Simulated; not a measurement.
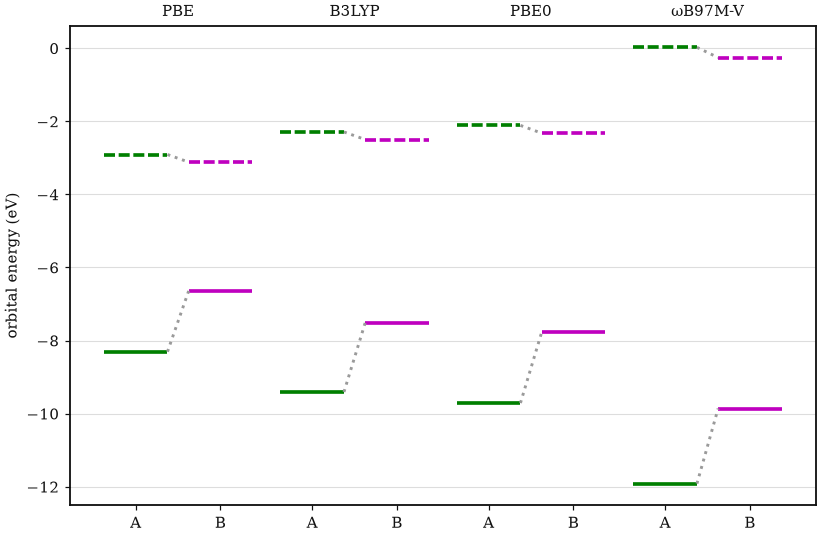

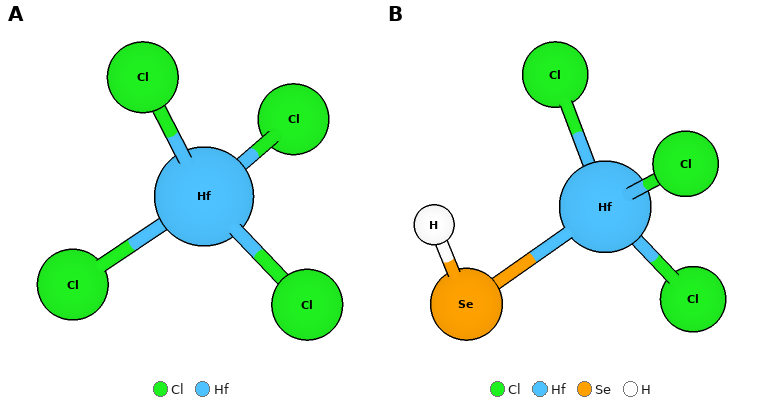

One change: A, HfCl₄ (SMILES [Cl][Hf]([Cl])([Cl])[Cl]), becomes B, HfHSeCl₃ (SMILES [Cl][Hf]([Cl])([Cl])[SeH]). Cl on Hf is replaced by SeH. HOMO (solid) and LUMO (dashed) computed in def2-TZVPP at PBE0-D4/def2-TZVP geometries, both minima by their frequencies, gas phase. Empty levels above zero depend strongly on the basis.

Q: What does the change do to HOMO and LUMO?

A: PBE: the HOMO rises by 1.66 eV, the LUMO falls by 0.21 eV, and the separation goes from 5.40 to 3.53 eV. B3LYP: the HOMO rises by 1.89 eV, the LUMO falls by 0.21 eV, and the separation goes from 7.12 to 5.02 eV. PBE0: the HOMO rises by 1.93 eV, the LUMO falls by 0.21 eV, and the separation goes from 7.60 to 5.45 eV. ωB97M-V: the HOMO rises by 2.06 eV, the LUMO falls by 0.28 eV, and the separation goes from 11.94 to 9.61 eV.

Q: Do the functionals agree on the effect?

A: They agree on the direction for both levels; the HOMO shift lies between 1.66 and 2.06 eV and the LUMO shift between −0.28 and −0.21 eV, while the separations themselves differ by up to 6.5 eV between functionals.

Known limits of this run: core potentials past krypton; spin-orbit coupling is left out, and with Hf it can shift these values.
